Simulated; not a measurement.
# Molecular dynamics, with input and output: AlH₂OF (part 1 of 4)

The run: molecular dynamics of AlH₂OF. Method and program: RKS r2SCANh/cc-pVDZ.

It belongs to a series of runs on one base structure; here: dynamics from the highest image of the converged band. Figures and captions count atoms from 1; the log counts them from 0 in places.

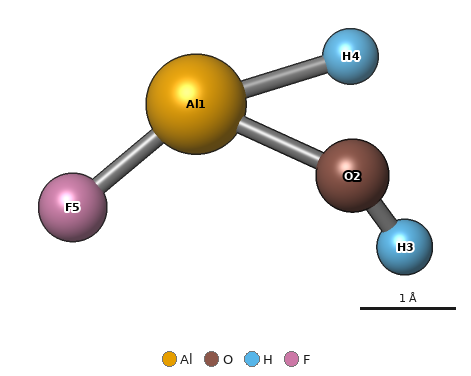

Fig. 1: The structure as given in the input (ball-and-stick view, seen on its broad side; atoms are numbered from 1 in the order of the input). Sticks mark near contacts. Bond lengths as drawn: Al–F 1.70 Å, Al–H 1.71 Å, Al–O 1.85 Å and H–O 0.98 Å.

### The input
```yaml
crystal:
  periodic: [false, false, false]
  atoms:
    - { symbol: Al, position_ang: [0.213452, 0.200145, -0.4107] }
    - { symbol: O, position_ang: [0.80224, 0.068947, 1.336153] }
    - { symbol: H, position_ang: [0.653325, -0.488973, 2.122999] }
    - { symbol: H, position_ang: [1.710077, -0.168883, 0.332219] }
    - { symbol: F, position_ang: [-1.465495, 0.107366, -0.628273] }
basis:
  gaussian: { orbitals: cc-pVDZ }
hamiltonian:
  xc: r2scanh
md:
  timestep: 0.5
  n_steps: 200
  ensemble: nve
  temperature: 100.0
  initial_velocities: maxwell_boltzmann
  seed: 2333
```

Launch command:
```bash
dft run input.yaml --threads 1 --pin off --max-ram 2048MiB --backend cpu --events-out ev --progress --plain --runs-dir out
```

### What the program printed
```
Engine: dft, aarch64-unknown-linux-gnu
Functional definition: r2SCANh
  parameter a = 0.1
  parameter k0 = 0.174
  parameter k1 = 0.065
  parameter a1 = 4.9479
  exchange = (1 - a)*r2scan_x(k0 = k0, k1 = k1, a1 = a1) + a*exact_x
  correlation = r2scan_c
588 factors; integrals over basis functions are off by at most 2.9e-4 eV
mean field evaluation 1: about -11383.9740 eV, gradient 6.0e1 eV
mean field evaluation 2: about -11346.4394 eV, gradient 1.4e2 eV
mean field evaluation 4: about -11390.1859 eV, gradient 1.4e1 eV
mean field evaluation 8: about -11390.5667 eV, gradient 1.3e-1 eV
mean field -11390.56672590 eV, -418.5956063734 hartree, gradient 1.6e-5 eV, S^2 0.000000; 0 other end points of the search recorded, 0 dependent functions left out
the calculation of the forces begins
reference -11390.56673636 eV, -418.5956067578 hartree; 16, 16 occupied and 40, 40 virtual orbitals, 588 factors
md step     0: t =     0.00 fs  T =   100.0 K  F+E_penalty+E_count = -11390.56672590 eV  E_kin = 0.038778 eV  conserved = -11390.52794790 eV  (25 SCF iters)
these checks for a lower state are left out or cut short: starts, cluster_reference, orbital_swaps, neighbouring_geometries, increment
588 factors; integrals over basis functions are off by at most 2.8e-4 eV
mean field evaluation 16: about -11390.5639 eV, gradient 3.1e-1 eV
mean field -11390.56623297 eV, -418.5955882585 hartree, gradient 2.1e-5 eV, S^2 0.000000; 0 other end points of the search recorded, 0 dependent functions left out
the calculation of the forces begins
reference -11390.56624344 eV, -418.5955886431 hartree; 16, 16 occupied and 40, 40 virtual orbitals, 588 factors
md step     1: t =     0.50 fs  T =    98.7 K  F+E_penalty+E_count = -11390.56623297 eV  E_kin = 0.038286 eV  conserved = -11390.52794743 eV  (23 SCF iters)
[... from here on the SCF iterations and repeated set-up lines of each step are left out, up to the last step ...]
md step     2: t =     1.00 fs  T =    95.0 K  F+E_penalty+E_count = -11390.56478937 eV  E_kin = 0.036850 eV  conserved = -11390.52793907 eV  (23 SCF iters)
md step     3: t =     1.50 fs  T =    89.3 K  F+E_penalty+E_count = -11390.56254203 eV  E_kin = 0.034619 eV  conserved = -11390.52792330 eV  (23 SCF iters)
md step     4: t =     2.00 fs  T =    82.1 K  F+E_penalty+E_count = -11390.55975355 eV  E_kin = 0.031852 eV  conserved = -11390.52790170 eV  (24 SCF iters)
md step     5: t =     2.50 fs  T =    74.5 K  F+E_penalty+E_count = -11390.55677644 eV  E_kin = 0.028900 eV  conserved = -11390.52787646 eV  (23 SCF iters)
md step     6: t =     3.00 fs  T =    67.5 K  F+E_penalty+E_count = -11390.55401730 eV  E_kin = 0.026167 eV  conserved = -11390.52785029 eV  (23 SCF iters)
md step     7: t =     3.50 fs  T =    62.1 K  F+E_penalty+E_count = -11390.55189594 eV  E_kin = 0.024070 eV  conserved = -11390.52782557 eV  (22 SCF iters)
md step     8: t =     4.00 fs  T =    59.3 K  F+E_penalty+E_count = -11390.55080715 eV  E_kin = 0.023003 eV  conserved = -11390.52780443 eV  (23 SCF iters)
md step     9: t =     4.50 fs  T =    60.1 K  F+E_penalty+E_count = -11390.55108890 eV  E_kin = 0.023301 eV  conserved = -11390.52778798 eV  (24 SCF iters)
md step    10: t =     5.00 fs  T =    65.1 K  F+E_penalty+E_count = -11390.55300305 eV  E_kin = 0.025226 eV  conserved = -11390.52777681 eV  (23 SCF iters)
md step    11: t =     5.50 fs  T =    74.7 K  F+E_penalty+E_count = -11390.55672795 eV  E_kin = 0.028957 eV  conserved = -11390.52777064 eV  (26 SCF iters)
md step    12: t =     6.00 fs  T =    89.2 K  F+E_penalty+E_count = -11390.56236446 eV  E_kin = 0.034596 eV  conserved = -11390.52776835 eV  (25 SCF iters)
md step    13: t =     6.50 fs  T =   108.8 K  F+E_penalty+E_count = -11390.56995432 eV  E_kin = 0.042186 eV  conserved = -11390.52776813 eV  (25 SCF iters)
md step    14: t =     7.00 fs  T =   133.4 K  F+E_penalty+E_count = -11390.57951014 eV  E_kin = 0.051743 eV  conserved = -11390.52776751 eV  (25 SCF iters)
md step    15: t =     7.50 fs  T =   163.2 K  F+E_penalty+E_count = -11390.59105576 eV  E_kin = 0.063292 eV  conserved = -11390.52776349 eV  (25 SCF iters)
md step    16: t =     8.00 fs  T =   198.4 K  F+E_penalty+E_count = -11390.60467442 eV  E_kin = 0.076921 eV  conserved = -11390.52775326 eV  (26 SCF iters)
md step    17: t =     8.50 fs  T =   239.4 K  F+E_penalty+E_count = -11390.62055819 eV  E_kin = 0.092824 eV  conserved = -11390.52773411 eV  (25 SCF iters)
md step    18: t =     9.00 fs  T =   287.1 K  F+E_penalty+E_count = -11390.63905260 eV  E_kin = 0.111348 eV  conserved = -11390.52770437 eV  (24 SCF iters)
md step    19: t =     9.50 fs  T =   343.0 K  F+E_penalty+E_count = -11390.66068695 eV  E_kin = 0.133023 eV  conserved = -11390.52766375 eV  (24 SCF iters)
md step    20: t =    10.00 fs  T =   408.9 K  F+E_penalty+E_count = -11390.68618325 eV  E_kin = 0.158570 eV  conserved = -11390.52761353 eV  (26 SCF iters)
md step    21: t =    10.50 fs  T =   487.1 K  F+E_penalty+E_count = -11390.71644018 eV  E_kin = 0.188884 eV  conserved = -11390.52755637 eV  (24 SCF iters)
md step    22: t =    11.00 fs  T =   580.2 K  F+E_penalty+E_count = -11390.75249602 eV  E_kin = 0.225000 eV  conserved = -11390.52749582 eV  (24 SCF iters)
md step    23: t =    11.50 fs  T =   691.2 K  F+E_penalty+E_count = -11390.79547645 eV  E_kin = 0.268040 eV  conserved = -11390.52743633 eV  (24 SCF iters)
md step    24: t =    12.00 fs  T =   823.0 K  F+E_penalty+E_count = -11390.84653008 eV  E_kin = 0.319148 eV  conserved = -11390.52738235 eV  (24 SCF iters)
md step    25: t =    12.50 fs  T =   978.5 K  F+E_penalty+E_count = -11390.90676177 eV  E_kin = 0.379423 eV  conserved = -11390.52733838 eV  (24 SCF iters)
md step    26: t =    13.00 fs  T =  1160.1 K  F+E_penalty+E_count = -11390.97716594 eV  E_kin = 0.449856 eV  conserved = -11390.52730946 eV  (24 SCF iters)
md step    27: t =    13.50 fs  T =  1370.0 K  F+E_penalty+E_count = -11391.05854999 eV  E_kin = 0.531248 eV  conserved = -11390.52730163 eV  (24 SCF iters)
md step    28: t =    14.00 fs  T =  1609.5 K  F+E_penalty+E_count = -11391.15145280 eV  E_kin = 0.624133 eV  conserved = -11390.52731940 eV  (24 SCF iters)
md step    29: t =    14.50 fs  T =  1879.1 K  F+E_penalty+E_count = -11391.25605649 eV  E_kin = 0.728683 eV  conserved = -11390.52737299 eV  (24 SCF iters)
md step    30: t =    15.00 fs  T =  2178.1 K  F+E_penalty+E_count = -11391.37206930 eV  E_kin = 0.844605 eV  conserved = -11390.52746382 eV  (24 SCF iters)
md step    31: t =    15.50 fs  T =  2504.1 K  F+E_penalty+E_count = -11391.49865378 eV  E_kin = 0.971053 eV  conserved = -11390.52760084 eV  (24 SCF iters)
md step    32: t =    16.00 fs  T =  2853.6 K  F+E_penalty+E_count = -11391.63433526 eV  E_kin = 1.106553 eV  conserved = -11390.52778237 eV  (24 SCF iters)
md step    33: t =    16.50 fs  T =  3220.9 K  F+E_penalty+E_count = -11391.77699500 eV  E_kin = 1.248992 eV  conserved = -11390.52800323 eV  (24 SCF iters)
md step    34: t =    17.00 fs  T =  3599.1 K  F+E_penalty+E_count = -11391.92393166 eV  E_kin = 1.395676 eV  conserved = -11390.52825546 eV  (24 SCF iters)
md step    35: t =    17.50 fs  T =  3980.2 K  F+E_penalty+E_count = -11392.07198545 eV  E_kin = 1.543461 eV  conserved = -11390.52852491 eV  (24 SCF iters)
md step    36: t =    18.00 fs  T =  4355.4 K  F+E_penalty+E_count = -11392.21772758 eV  E_kin = 1.688930 eV  conserved = -11390.52879737 eV  (23 SCF iters)
md step    37: t =    18.50 fs  T =  4715.6 K  F+E_penalty+E_count = -11392.35766888 eV  E_kin = 1.828614 eV  conserved = -11390.52905504 eV  (24 SCF iters)
md step    38: t =    19.00 fs  T =  5052.4 K  F+E_penalty+E_count = -11392.48850461 eV  E_kin = 1.959223 eV  conserved = -11390.52928144 eV  (24 SCF iters)
md step    39: t =    19.50 fs  T =  5358.3 K  F+E_penalty+E_count = -11392.60732061 eV  E_kin = 2.077843 eV  conserved = -11390.52947748 eV  (24 SCF iters)
md step    40: t =    20.00 fs  T =  5626.9 K  F+E_penalty+E_count = -11392.71163998 eV  E_kin = 2.181999 eV  conserved = -11390.52964123 eV  (25 SCF iters)
md step    41: t =    20.50 fs  T =  5853.1 K  F+E_penalty+E_count = -11392.79947737 eV  E_kin = 2.269718 eV  conserved = -11390.52975945 eV  (24 SCF iters)
md step    42: t =    21.00 fs  T =  6033.4 K  F+E_penalty+E_count = -11392.86946638 eV  E_kin = 2.339633 eV  conserved = -11390.52983292 eV  (24 SCF iters)
md step    43: t =    21.50 fs  T =  6165.9 K  F+E_penalty+E_count = -11392.92087001 eV  E_kin = 2.391003 eV  conserved = -11390.52986744 eV  (24 SCF iters)
md step    44: t =    22.00 fs  T =  6250.1 K  F+E_penalty+E_count = -11392.95352101 eV  E_kin = 2.423659 eV  conserved = -11390.52986227 eV  (24 SCF iters)
md step    45: t =    22.50 fs  T =  6287.1 K  F+E_penalty+E_count = -11392.96781561 eV  E_kin = 2.437998 eV  conserved = -11390.52981792 eV  (25 SCF iters)
md step    46: t =    23.00 fs  T =  6279.2 K  F+E_penalty+E_count = -11392.96468186 eV  E_kin = 2.434938 eV  conserved = -11390.52974409 eV  (25 SCF iters)
md step    47: t =    23.50 fs  T =  6229.9 K  F+E_penalty+E_count = -11392.94546136 eV  E_kin = 2.415813 eV  conserved = -11390.52964817 eV  (28 SCF iters)
md step    48: t =    24.00 fs  T =  6143.3 K  F+E_penalty+E_count = -11392.91179883 eV  E_kin = 2.382262 eV  conserved = -11390.52953672 eV  (28 SCF iters)
md step    49: t =    24.50 fs  T =  6024.4 K  F+E_penalty+E_count = -11392.86554652 eV  E_kin = 2.336132 eV  conserved = -11390.52941436 eV  (28 SCF iters)
md step    50: t =    25.00 fs  T =  5878.1 K  F+E_penalty+E_count = -11392.80868590 eV  E_kin = 2.279399 eV  conserved = -11390.52928720 eV  (27 SCF iters)
md step    51: t =    25.50 fs  T =  5709.7 K  F+E_penalty+E_count = -11392.74325371 eV  E_kin = 2.214095 eV  conserved = -11390.52915834 eV  (26 SCF iters)
md step    52: t =    26.00 fs  T =  5524.4 K  F+E_penalty+E_count = -11392.67128750 eV  E_kin = 2.142256 eV  conserved = -11390.52903131 eV  (26 SCF iters)
md step    53: t =    26.50 fs  T =  5327.4 K  F+E_penalty+E_count = -11392.59477718 eV  E_kin = 2.065869 eV  conserved = -11390.52890810 eV  (27 SCF iters)
md step    54: t =    27.00 fs  T =  5123.6 K  F+E_penalty+E_count = -11392.51563120 eV  E_kin = 1.986841 eV  conserved = -11390.52879007 eV  (28 SCF iters)
md step    55: t =    27.50 fs  T =  4917.6 K  F+E_penalty+E_count = -11392.43564662 eV  E_kin = 1.906966 eV  conserved = -11390.52868056 eV  (28 SCF iters)
md step    56: t =    28.00 fs  T =  4713.7 K  F+E_penalty+E_count = -11392.35645858 eV  E_kin = 1.827874 eV  conserved = -11390.52858455 eV  (27 SCF iters)
md step    57: t =    28.50 fs  T =  4515.3 K  F+E_penalty+E_count = -11392.27946883 eV  E_kin = 1.750962 eV  conserved = -11390.52850723 eV  (27 SCF iters)
md step    58: t =    29.00 fs  T =  4325.5 K  F+E_penalty+E_count = -11392.20577988 eV  E_kin = 1.677330 eV  conserved = -11390.52844983 eV  (28 SCF iters)
md step    59: t =    29.50 fs  T =  4146.1 K  F+E_penalty+E_count = -11392.13616925 eV  E_kin = 1.607758 eV  conserved = -11390.52841133 eV  (28 SCF iters)
md step    60: t =    30.00 fs  T =  3978.3 K  F+E_penalty+E_count = -11392.07109620 eV  E_kin = 1.542704 eV  conserved = -11390.52839230 eV  (25 SCF iters)
md step    61: t =    30.50 fs  T =  3822.5 K  F+E_penalty+E_count = -11392.01069403 eV  E_kin = 1.482298 eV  conserved = -11390.52839565 eV  (27 SCF iters)
md step    62: t =    31.00 fs  T =  3678.2 K  F+E_penalty+E_count = -11391.95475233 eV  E_kin = 1.426333 eV  conserved = -11390.52841933 eV  (27 SCF iters)
md step    63: t =    31.50 fs  T =  3544.0 K  F+E_penalty+E_count = -11391.90274181 eV  E_kin = 1.374281 eV  conserved = -11390.52846073 eV  (28 SCF iters)
md step    64: t =    32.00 fs  T =  3417.8 K  F+E_penalty+E_count = -11391.85385549 eV  E_kin = 1.325336 eV  conserved = -11390.52851932 eV  (28 SCF iters)
md step    65: t =    32.50 fs  T =  3296.8 K  F+E_penalty+E_count = -11391.80703132 eV  E_kin = 1.278437 eV  conserved = -11390.52859425 eV  (28 SCF iters)
md step    66: t =    33.00 fs  T =  3177.8 K  F+E_penalty+E_count = -11391.76096850 eV  E_kin = 1.232286 eV  conserved = -11390.52868235 eV  (29 SCF iters)
md step    67: t =    33.50 fs  T =  3056.9 K  F+E_penalty+E_count = -11391.71418137 eV  E_kin = 1.185401 eV  conserved = -11390.52878067 eV  (29 SCF iters)
md step    68: t =    34.00 fs  T =  2930.0 K  F+E_penalty+E_count = -11391.66506964 eV  E_kin = 1.136188 eV  conserved = -11390.52888125 eV  (28 SCF iters)
md step    69: t =    34.50 fs  T =  2792.9 K  F+E_penalty+E_count = -11391.61202178 eV  E_kin = 1.083040 eV  conserved = -11390.52898191 eV  (28 SCF iters)
md step    70: t =    35.00 fs  T =  2641.9 K  F+E_penalty+E_count = -11391.55353815 eV  E_kin = 1.024479 eV  conserved = -11390.52905915 eV  (29 SCF iters)
md step    71: t =    35.50 fs  T =  2474.1 K  F+E_penalty+E_count = -11391.48852000 eV  E_kin = 0.959421 eV  conserved = -11390.52909895 eV  (27 SCF iters)
md step    72: t =    36.00 fs  T =  2288.8 K  F+E_penalty+E_count = -11391.41659993 eV  E_kin = 0.887538 eV  conserved = -11390.52906194 eV  (28 SCF iters)
md step    73: t =    36.50 fs  T =  2088.1 K  F+E_penalty+E_count = -11391.33862919 eV  E_kin = 0.809712 eV  conserved = -11390.52891670 eV  (27 SCF iters)
md step    74: t =    37.00 fs  T =  1878.8 K  F+E_penalty+E_count = -11391.25718236 eV  E_kin = 0.728542 eV  conserved = -11390.52864017 eV  (29 SCF iters)
md step    75: t =    37.50 fs  T =  1672.8 K  F+E_penalty+E_count = -11391.17688583 eV  E_kin = 0.648660 eV  conserved = -11390.52822570 eV  (29 SCF iters)
md step    76: t =    38.00 fs  T =  1487.4 K  F+E_penalty+E_count = -11391.10447561 eV  E_kin = 0.576779 eV  conserved = -11390.52769655 eV  (29 SCF iters)
md step    77: t =    38.50 fs  T =  1344.2 K  F+E_penalty+E_count = -11391.04836543 eV  E_kin = 0.521239 eV  conserved = -11390.52712686 eV  (28 SCF iters)
md step    78: t =    39.00 fs  T =  1265.8 K  F+E_penalty+E_count = -11391.01748249 eV  E_kin = 0.490855 eV  conserved = -11390.52662713 eV  (24 SCF iters)
md step    79: t =    39.50 fs  T =  1271.8 K  F+E_penalty+E_count = -11391.01952819 eV  E_kin = 0.493195 eV  conserved = -11390.52633345 eV  (24 SCF iters)
md step    80: t =    40.00 fs  T =  1373.5 K  F+E_penalty+E_count = -11391.05895338 eV  E_kin = 0.532601 eV  conserved = -11390.52635275 eV  (24 SCF iters)
md step    81: t =    40.50 fs  T =  1569.6 K  F+E_penalty+E_count = -11391.13538820 eV  E_kin = 0.608668 eV  conserved = -11390.52672012 eV  (24 SCF iters)
md step    82: t =    41.00 fs  T =  1845.9 K  F+E_penalty+E_count = -11391.24317566 eV  E_kin = 0.715803 eV  conserved = -11390.52737267 eV  (24 SCF iters)
md step    83: t =    41.50 fs  T =  2176.9 K  F+E_penalty+E_count = -11391.37232881 eV  E_kin = 0.844152 eV  conserved = -11390.52817706 eV  (26 SCF iters)
md step    84: t =    42.00 fs  T =  2531.4 K  F+E_penalty+E_count = -11391.51056914 eV  E_kin = 0.981608 eV  conserved = -11390.52896148 eV  (26 SCF iters)
md step    85: t =    42.50 fs  T =  2878.5 K  F+E_penalty+E_count = -11391.64581702 eV  E_kin = 1.116218 eV  conserved = -11390.52959932 eV  (28 SCF iters)
md step    86: t =    43.00 fs  T =  3192.9 K  F+E_penalty+E_count = -11391.76816012 eV  E_kin = 1.238141 eV  conserved = -11390.53001925 eV  (28 SCF iters)
md step    87: t =    43.50 fs  T =  3457.2 K  F+E_penalty+E_count = -11391.87087006 eV  E_kin = 1.340643 eV  conserved = -11390.53022671 eV  (28 SCF iters)
md step    88: t =    44.00 fs  T =  3662.5 K  F+E_penalty+E_count = -11391.95049884 eV  E_kin = 1.420258 eV  conserved = -11390.53024098 eV  (28 SCF iters)
md step    89: t =    44.50 fs  T =  3807.4 K  F+E_penalty+E_count = -11392.00653592 eV  E_kin = 1.476429 eV  conserved = -11390.53010657 eV  (29 SCF iters)
md step    90: t =    45.00 fs  T =  3896.0 K  F+E_penalty+E_count = -11392.04069774 eV  E_kin = 1.510810 eV  conserved = -11390.52988799 eV  (28 SCF iters)
md step    91: t =    45.50 fs  T =  3936.4 K  F+E_penalty+E_count = -11392.05606897 eV  E_kin = 1.526445 eV  conserved = -11390.52962410 eV  (28 SCF iters)
md step    92: t =    46.00 fs  T =  3938.1 K  F+E_penalty+E_count = -11392.05644779 eV  E_kin = 1.527097 eV  conserved = -11390.52935039 eV  (28 SCF iters)
md step    93: t =    46.50 fs  T =  3911.3 K  F+E_penalty+E_count = -11392.04580970 eV  E_kin = 1.516716 eV  conserved = -11390.52909360 eV  (29 SCF iters)
md step    94: t =    47.00 fs  T =  3865.7 K  F+E_penalty+E_count = -11392.02792501 eV  E_kin = 1.499059 eV  conserved = -11390.52886574 eV  (29 SCF iters)
md step    95: t =    47.50 fs  T =  3810.1 K  F+E_penalty+E_count = -11392.00616304 eV  E_kin = 1.477496 eV  conserved = -11390.52866733 eV  (29 SCF iters)
md step    96: t =    48.00 fs  T =  3752.0 K  F+E_penalty+E_count = -11391.98345148 eV  E_kin = 1.454951 eV  conserved = -11390.52850033 eV  (26 SCF iters)
md step    97: t =    48.50 fs  T =  3697.7 K  F+E_penalty+E_count = -11391.96225316 eV  E_kin = 1.433887 eV  conserved = -11390.52836609 eV  (30 SCF iters)
md step    98: t =    49.00 fs  T =  3652.3 K  F+E_penalty+E_count = -11391.94456563 eV  E_kin = 1.416306 eV  conserved = -11390.52825993 eV  (30 SCF iters)
md step    99: t =    49.50 fs  T =  3620.1 K  F+E_penalty+E_count = -11391.93197602 eV  E_kin = 1.403798 eV  conserved = -11390.52817785 eV  (30 SCF iters)
md step   100: t =    50.00 fs  T =  3604.1 K  F+E_penalty+E_count = -11391.92571596 eV  E_kin = 1.397599 eV  conserved = -11390.52811736 eV  (30 SCF iters)
md step   101: t =    50.50 fs  T =  3606.7 K  F+E_penalty+E_count = -11391.92669940 eV  E_kin = 1.398623 eV  conserved = -11390.52807645 eV  (30 SCF iters)
md step   102: t =    51.00 fs  T =  3629.6 K  F+E_penalty+E_count = -11391.93554990 eV  E_kin = 1.407496 eV  conserved = -11390.52805395 eV  (30 SCF iters)
md step   103: t =    51.50 fs  T =  3673.7 K  F+E_penalty+E_count = -11391.95261764 eV  E_kin = 1.424569 eV  conserved = -11390.52804911 eV  (30 SCF iters)
md step   104: t =    52.00 fs  T =  3739.1 K  F+E_penalty+E_count = -11391.97799157 eV  E_kin = 1.449931 eV  conserved = -11390.52806105 eV  (29 SCF iters)
md step   105: t =    52.50 fs  T =  3825.4 K  F+E_penalty+E_count = -11392.01150961 eV  E_kin = 1.483420 eV  conserved = -11390.52808957 eV  (28 SCF iters)
md step   106: t =    53.00 fs  T =  3931.7 K  F+E_penalty+E_count = -11392.05275825 eV  E_kin = 1.524622 eV  conserved = -11390.52813603 eV  (28 SCF iters)
md step   107: t =    53.50 fs  T =  4056.0 K  F+E_penalty+E_count = -11392.10105216 eV  E_kin = 1.572850 eV  conserved = -11390.52820252 eV  (28 SCF iters)
md step   108: t =    54.00 fs  T =  4196.0 K  F+E_penalty+E_count = -11392.15539844 eV  E_kin = 1.627106 eV  conserved = -11390.52829199 eV  (28 SCF iters)
```

Run time: the r2SCANh/cc-pVDZ dynamics run behind this (5 atoms in its input) took 8.6 min of wall time on one thread of Arm Neoverse V1, with a peak memory of 0.11 GiB. The host was shared with other jobs. The program was a development build.
